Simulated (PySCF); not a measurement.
C4H7NOSi (SMILES CO/C(C#N)=C\[SiH3])

The calculation's input:

```
{"job": {"kind": "nmr", "xc": "PBE0", "basis": "pcSseg-1"}, "charge": 0, "multiplicity": 1}
C     -1.814746    -1.069632     0.627595
O     -0.485374    -0.683982     0.361904
C     -0.295279     0.523370    -0.239296
C     -1.414090     1.331868    -0.568782
N     -2.295713     2.011513    -0.848795
C      0.949801     0.939140    -0.515108
Si     2.412647    -0.152898    -0.069260
H     -1.751882    -2.047430     1.101199
H     -2.402067    -1.146463    -0.293341
H     -2.308794    -0.366227     1.305904
H      1.066253     1.900008    -0.990553
H      3.618248     0.564224    -0.489280
H      2.423301    -0.377916     1.376207
H      2.297017    -1.426049    -0.780561
```

Run with:

```sh
OMP_NUM_THREADS=1 python probes_run.py task.json out
```

Geometry: GFN2-xTB.

Theory: PBE0/pcSseg-1, SCF density, gas phase, non-relativistic in PySCF.

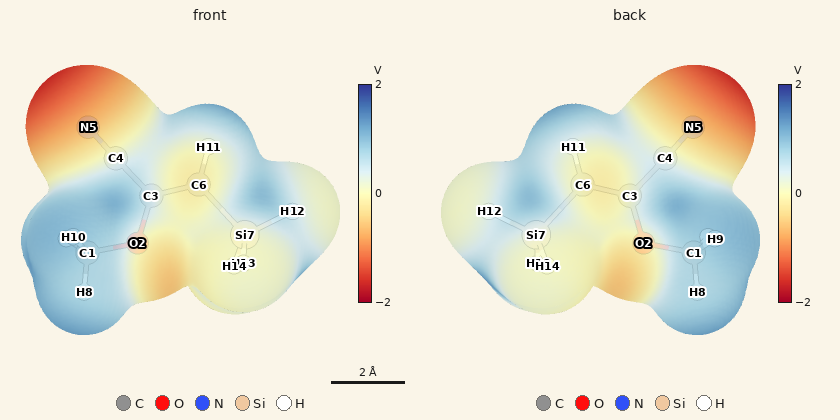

Figure 1. The molecular electrostatic potential painted on the density surface at 0.002 e/bohr³, seen from the front and from behind; the colour scale runs from red (negative) to blue (positive).

Where is the surface potential most negative and most positive?

The most negative region (about −1.6 V, or −37 kcal/mol for a unit charge) lies over N5, the most positive (about +1.2 V, or +28 kcal/mol for a unit charge) over C1, Si7 and H8. N5 is a likely acceptor of a hydrogen bond.

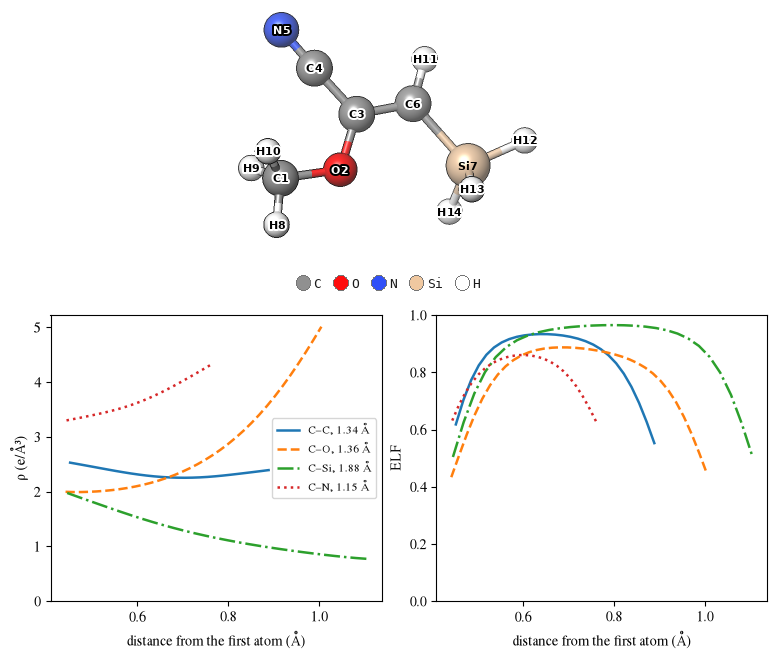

Figure 2. Electron density and electron localisation function along straight lines between neighbouring atoms. The curves leave out the atomic cores. The structure is drawn too.

What can be read from the curves?

C–C (1.34 Å): ρ is about 2.3 e/Å³ halfway; the ELF peaks at about 0.95 between the atoms: a short, multiple covalent bond.
C–O (1.36 Å): ρ is about 2.3 e/Å³ halfway, with its minimum of 2 e/Å³ about 0.5 Å from C; the ELF peaks at about 0.90 between the atoms (a polar covalent bond).
C–Si (1.88 Å): the density is about 0.92 e/Å³ at the midpoint; the ELF peaks at about 0.95 between the atoms, as expected for localised, covalent bonding.
C–N (1.15 Å): ρ is about 3.5 e/Å³ halfway; the ELF peaks at about 0.85 between the atoms (a multiple bond).

The PBE0/pcSseg-1 NMR shielding run behind this (14 atoms in its input) took 45 s of wall time on one thread of Arm Neoverse N1, with a peak memory of 0.73 GiB. The host was shared with other jobs.
